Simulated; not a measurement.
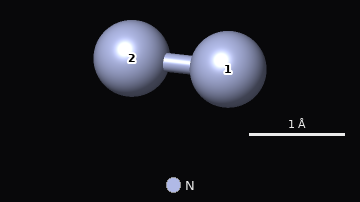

The starting structure (ball-and-stick view, seen at a tilt; atoms are numbered from 1 in the order of the input). Bond lengths as drawn: N–N 1.09 Å.

## N2: geometry relaxation

System: N2, SMILES N#N.
Method: CCSD(T)/cc-pVDZ, RHF.

The geometry comes from this level: PBE0-D4/def2-TZVP. Figures and captions count atoms from 1; the log counts them from 0 in places.

**Input file**
```yaml
crystal:
  periodic: [false, false, false]
  atoms:
    - symbol: "N"
      position_ang: [0.465500, -0.150300, 0.239800]
    - symbol: "N"
      position_ang: [-0.465500, 0.150300, -0.239800]
basis:
  gaussian:
    orbitals: cc-pVDZ
    fitting: {mean_field: def2-universal-jkfit, correlation: def2-TZVP-rifit.json}
correlation: {method: ccsd_t}
scf: {omitted_lower_state_checks: [cluster_reference, increment]}
relax: {f_tol: 0.002}
```

Command:
```bash
dft run molecule.yaml --threads 1 --pin off --max-ram 3480MiB --events-out events.jsonl --progress --plain --runs-dir runs
```

**Output**
```
The last accepted step is kept in runs//last_step.txt (removed where the run ends without a failure and the disk answers)
Functional definition: HF
  name "HF"
  exchange = exact_x
  correlation = 0
these checks for a lower state are left out or cut short: cluster_reference, increment
154 factors; integrals over basis functions are off by at most 1.8e-2 eV
152 factors; integrals over basis functions are off by at most 1.9e-2 eV
mean field evaluation 1: about -2964.5563 eV, gradient 9.8e0 eV
mean field evaluation 2: about -2964.7992 eV, gradient 2.3e0 eV
mean field evaluation 4: about -2964.8152 eV, gradient 4.1e-2 eV
mean field -2964.81521216 eV, -108.9549494230 hartree, gradient 3.3e-6 eV, S^2 0.000000; 0 other end points of the search recorded, 0 dependent functions left out
2 core orbitals not correlated: weight in the atoms' cores, before any rotation towards them, 1.000 or more for the frozen orbitals, at most 0.000 for the correlated occupied ones
reference -2964.81521216 eV, -108.9549494230 hartree; 5, 5 occupied and 21, 21 virtual orbitals, 152 factors
second order -8.26649107 eV of doubles, -0.00000000 eV of singles
cycle   1  -8.00853252 eV  change    2.6e-1 eV  update   7.3e-2
cycle   2  -8.29807617 eV  change   -2.9e-1 eV  update   2.1e-2
cycle   3  -8.35603064 eV  change   -5.8e-2 eV  update   9.1e-3
cycle   4  -8.36348181 eV  change   -7.5e-3 eV  update   2.4e-3
cycle   5  -8.36428758 eV  change   -8.1e-4 eV  update   4.3e-4
cycle   6  -8.36433797 eV  change   -5.0e-5 eV  update   8.1e-5
cycle   7  -8.36437298 eV  change   -3.5e-5 eV  update   1.5e-5
cycle   8  -8.36436017 eV  change    1.3e-5 eV  update   2.8e-6
cycle   9  -8.36436038 eV  change   -2.1e-7 eV  update   5.7e-7
perturbative correction -0.31582908 eV, -0.0116065045 hartree
the calculation of the forces begins
relax step   1: F+E_penalty+E_count = -2973.49540162 eV  Δ(F+E_penalty+E_count) = +0.000e0 eV  max|allowed force component| = 3.943e0 eV/Å  Δτ_max = 0.0000 Å  (36 SCF iters, accepted)
these checks for a lower state are left out or cut short: starts, cluster_reference, orbital_swaps, neighbouring_geometries, increment
154 factors; integrals over basis functions are off by at most 1.9e-2 eV
152 factors; integrals over basis functions are off by at most 1.9e-2 eV
mean field evaluation 8: about -2964.6111 eV, gradient 3.1e0 eV
mean field -2964.63694674 eV, -108.9483982894 hartree, gradient 1.4e-6 eV, S^2 0.000000; 0 other end points of the search recorded, 0 dependent functions left out
2 core orbitals not correlated: weight in the atoms' cores, before any rotation towards them, 1.000 or more for the frozen orbitals, at most 0.000 for the correlated occupied ones
reference -2964.63694674 eV, -108.9483982894 hartree; 5, 5 occupied and 21, 21 virtual orbitals, 152 factors
second order -8.55305175 eV of doubles, -0.00000000 eV of singles
cycle   1  -8.16808298 eV  change    3.8e-1 eV  update   8.1e-2
cycle   2  -8.49737232 eV  change   -3.3e-1 eV  update   2.4e-2
cycle   3  -8.56498517 eV  change   -6.8e-2 eV  update   1.0e-2
cycle   4  -8.57539155 eV  change   -1.0e-2 eV  update   2.9e-3
cycle   5  -8.57613691 eV  change   -7.5e-4 eV  update   5.0e-4
cycle   6  -8.57623962 eV  change   -1.0e-4 eV  update   1.0e-4
cycle   7  -8.57629252 eV  change   -5.3e-5 eV  update   1.9e-5
cycle   8  -8.57627178 eV  change    2.1e-5 eV  update   3.4e-6
cycle   9  -8.57627352 eV  change   -1.7e-6 eV  update   6.9e-7
perturbative correction -0.34574066 eV, -0.0127057349 hartree
the calculation of the forces begins
relax step   2: F+E_penalty+E_count = -2973.55896092 eV  Δ(F+E_penalty+E_count) = -6.356e-2 eV  max|allowed force component| = 5.998e-1 eV/Å  Δτ_max = 0.0172 Å  (29 SCF iters, accepted)
these checks for a lower state are left out or cut short: starts, cluster_reference, orbital_swaps, neighbouring_geometries, increment
154 factors; integrals over basis functions are off by at most 1.9e-2 eV
152 factors; integrals over basis functions are off by at most 1.9e-2 eV
mean field evaluation 16: about -2964.6723 eV, gradient 1.6e-6 eV
mean field -2964.67232995 eV, -108.9496985986 hartree, gradient 1.6e-6 eV, S^2 0.000000; 0 other end points of the search recorded, 0 dependent functions left out
2 core orbitals not correlated: weight in the atoms' cores, before any rotation towards them, 1.000 or more for the frozen orbitals, at most 0.000 for the correlated occupied ones
reference -2964.67232995 eV, -108.9496985986 hartree; 5, 5 occupied and 21, 21 virtual orbitals, 152 factors
second order -8.51277308 eV of doubles, -0.00000000 eV of singles
cycle   1  -8.14644282 eV  change    3.7e-1 eV  update   8.0e-2
cycle   2  -8.46983561 eV  change   -3.2e-1 eV  update   2.4e-2
cycle   3  -8.53608987 eV  change   -6.6e-2 eV  update   1.0e-2
cycle   4  -8.54603637 eV  change   -9.9e-3 eV  update   2.8e-3
cycle   5  -8.54679668 eV  change   -7.6e-4 eV  update   4.9e-4
cycle   6  -8.54688943 eV  change   -9.3e-5 eV  update   9.8e-5
cycle   7  -8.54694012 eV  change   -5.1e-5 eV  update   1.9e-5
cycle   8  -8.54692103 eV  change    1.9e-5 eV  update   3.3e-6
cycle   9  -8.54692210 eV  change   -1.1e-6 eV  update   6.5e-7
perturbative correction -0.34149393 eV, -0.0125496704 hartree
the calculation of the forces begins
relax step   3: F+E_penalty+E_count = -2973.56074598 eV  Δ(F+E_penalty+E_count) = -1.785e-3 eV  max|allowed force component| = 4.231e-2 eV/Å  Δτ_max = 0.0024 Å  (28 SCF iters, accepted)
these checks for a lower state are left out or cut short: starts, cluster_reference, orbital_swaps, neighbouring_geometries, increment
154 factors; integrals over basis functions are off by at most 1.9e-2 eV
152 factors; integrals over basis functions are off by at most 1.9e-2 eV
mean field -2964.67626782 eV, -108.9498433126 hartree, gradient 6.3e-6 eV, S^2 0.000000; 0 other end points of the search recorded, 0 dependent functions left out
2 core orbitals not correlated: weight in the atoms' cores, before any rotation towards them, 1.000 or more for the frozen orbitals, at most 0.000 for the correlated occupied ones
reference -2964.67626782 eV, -108.9498433126 hartree; 5, 5 occupied and 21, 21 virtual orbitals, 152 factors
second order -8.50806902 eV of doubles, -0.00000000 eV of singles
cycle   1  -8.14389933 eV  change    3.6e-1 eV  update   8.0e-2
cycle   2  -8.46661008 eV  change   -3.2e-1 eV  update   2.4e-2
cycle   3  -8.53270525 eV  change   -6.6e-2 eV  update   1.0e-2
cycle   4  -8.54259768 eV  change   -9.9e-3 eV  update   2.8e-3
cycle   5  -8.54336206 eV  change   -7.6e-4 eV  update   4.9e-4
cycle   6  -8.54345377 eV  change   -9.2e-5 eV  update   9.7e-5
cycle   7  -8.54350246 eV  change   -4.9e-5 eV  update   1.9e-5
cycle   8  -8.54348375 eV  change    1.9e-5 eV  update   3.3e-6
cycle   9  -8.54348547 eV  change   -1.7e-6 eV  update   6.5e-7
perturbative correction -0.34099881 eV, -0.0125314753 hartree
the calculation of the forces begins
relax step   4: F+E_penalty+E_count = -2973.56075210 eV  Δ(F+E_penalty+E_count) = -6.121e-6 eV  max|allowed force component| = 2.438e-2 eV/Å  Δτ_max = 0.0003 Å  (23 SCF iters, accepted)
these checks for a lower state are left out or cut short: starts, cluster_reference, orbital_swaps, neighbouring_geometries, increment
154 factors; integrals over basis functions are off by at most 1.9e-2 eV
152 factors; integrals over basis functions are off by at most 1.9e-2 eV
mean field -2964.67483423 eV, -108.9497906291 hartree, gradient 1.0e-6 eV, S^2 0.000000; 0 other end points of the search recorded, 0 dependent functions left out
2 core orbitals not correlated: weight in the atoms' cores, before any rotation towards them, 1.000 or more for the frozen orbitals, at most 0.000 for the correlated occupied ones
reference -2964.67483423 eV, -108.9497906291 hartree; 5, 5 occupied and 21, 21 virtual orbitals, 152 factors
second order -8.50978738 eV of doubles, -0.00000000 eV of singles
cycle   1  -8.14482885 eV  change    3.6e-1 eV  update   8.0e-2
cycle   2  -8.46778855 eV  change   -3.2e-1 eV  update   2.4e-2
cycle   3  -8.53394236 eV  change   -6.6e-2 eV  update   1.0e-2
cycle   4  -8.54385431 eV  change   -9.9e-3 eV  update   2.8e-3
cycle   5  -8.54461638 eV  change   -7.6e-4 eV  update   4.9e-4
cycle   6  -8.54470815 eV  change   -9.2e-5 eV  update   9.7e-5
cycle   7  -8.54475837 eV  change   -5.0e-5 eV  update   1.9e-5
cycle   8  -8.54473922 eV  change    1.9e-5 eV  update   3.3e-6
cycle   9  -8.54474060 eV  change   -1.4e-6 eV  update   6.5e-7
perturbative correction -0.34117957 eV, -0.0125381181 hartree
the calculation of the forces begins
relax step   5: F+E_penalty+E_count = -2973.56075440 eV  Δ(F+E_penalty+E_count) = -2.301e-6 eV  max|allowed force component| = 1.915e-5 eV/Å  Δτ_max = 0.0001 Å  (23 SCF iters, accepted)
these checks for a lower state are left out or cut short: cluster_reference, increment
154 factors; integrals over basis functions are off by at most 1.9e-2 eV
152 factors; integrals over basis functions are off by at most 1.9e-2 eV
mean field evaluation 32: about -2964.6748 eV, gradient 1.0e-6 eV
mean field -2964.67483423 eV, -108.9497906291 hartree, gradient 1.0e-6 eV, S^2 0.000000; 1 other end points of the search recorded, 0 dependent functions left out
2 core orbitals not correlated: weight in the atoms' cores, before any rotation towards them, 1.000 or more for the frozen orbitals, at most 0.000 for the correlated occupied ones
reference -2964.67483423 eV, -108.9497906291 hartree; 5, 5 occupied and 21, 21 virtual orbitals, 152 factors
second order -8.50978738 eV of doubles, -0.00000000 eV of singles
cycle   1  -8.14482885 eV  change    3.6e-1 eV  update   8.0e-2
cycle   2  -8.46778855 eV  change   -3.2e-1 eV  update   2.4e-2
cycle   3  -8.53394236 eV  change   -6.6e-2 eV  update   1.0e-2
cycle   4  -8.54385431 eV  change   -9.9e-3 eV  update   2.8e-3
cycle   5  -8.54461638 eV  change   -7.6e-4 eV  update   4.9e-4
cycle   6  -8.54470815 eV  change   -9.2e-5 eV  update   9.7e-5
cycle   7  -8.54475837 eV  change   -5.0e-5 eV  update   1.9e-5
cycle   8  -8.54473922 eV  change    1.9e-5 eV  update   3.3e-6
cycle   9  -8.54474060 eV  change   -1.4e-6 eV  update   6.5e-7
```

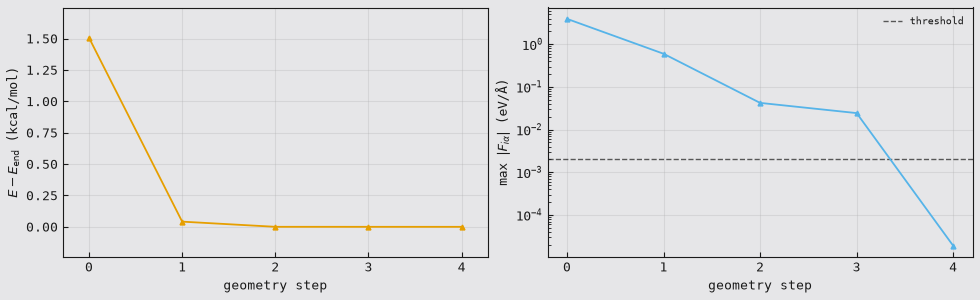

Progress of the relaxation, step by step (the first geometry is step 0 here and step 1 in the log). Over 4 geometry steps the energy falls by 1.51 kcal/mol. The largest force component goes from 3.9 to under 0.0001 eV/Å. The largest moves after the best rigid fit, 0.015 Å, are those of N1 and N2. Distances before and after: N1–N2 1.090 → 1.119 Å. (Atoms are counted from 1 in the order of the input.)

```
perturbative correction -0.34117957 eV, -0.0125381181 hartree
the calculation of the forces begins
Total energy: -2973.56075440 eV, -109.2763421724 hartree
Atom 0 at     0.478047    -0.154351     0.246264 Å, force    -0.000019     0.000006    -0.000010 eV/Å
Atom 1 at    -0.478047     0.154351    -0.246264 Å, force     0.000019    -0.000006     0.000010 eV/Å
Dipole moment:    -0.000000     0.000000    -0.000000 e Å
Checks for a lower state left out: cluster_reference, increment
```

**Trajectory as extended XYZ (Å, eV, eV/Å), 5 frames, from step=1 to step=5**
```
2
Properties=species:S:1:pos:R:3:forces:R:3 step=1 energy=-2973.49540
N     0.4655   -0.1503    0.2398    3.9432  -1.2732   2.0313
N    -0.4655    0.1503   -0.2398   -3.9432   1.2732  -2.0313
2
Properties=species:S:1:pos:R:3:forces:R:3 step=2 energy=-2973.55896
N     0.4802   -0.1551    0.2474   -0.5998   0.1937  -0.3090
N    -0.4802    0.1551   -0.2474    0.5998  -0.1937   0.3090
2
Properties=species:S:1:pos:R:3:forces:R:3 step=3 energy=-2973.56075
N     0.4782   -0.1544    0.2463   -0.0423   0.0137  -0.0218
N    -0.4782    0.1544   -0.2463    0.0423  -0.0137   0.0218
2
Properties=species:S:1:pos:R:3:forces:R:3 step=4 energy=-2973.56075
N     0.4780   -0.1543    0.2462    0.0244  -0.0079   0.0126
N    -0.4780    0.1543   -0.2462   -0.0244   0.0079  -0.0126
2
Properties=species:S:1:pos:R:3:forces:R:3 step=5 energy=-2973.56075
N     0.4780   -0.1544    0.2463    0.0000   0.0000   0.0000
N    -0.4780    0.1544   -0.2463    0.0000   0.0000   0.0000
```

**Results in brief**

```csv
quantity,value
outcome,converged
total energy,−109.276342 hartree
SCF energy,−108.949791 hartree
MP2 energy,−109.262520 hartree
CCSD energy,−109.263804 hartree
correlation energy,−0.326552 hartree
(T) correction,−0.012538 hartree
basis functions,28
largest force,0.000 eV/Å
T1 diagnostic,0.012
SCF solution under orbital rotations,stable
hardware,"1 thread of Arm Neoverse V1, 24 GiB of memory available, shared host"
wall time,1.4 s
peak memory,0.089 GiB
```
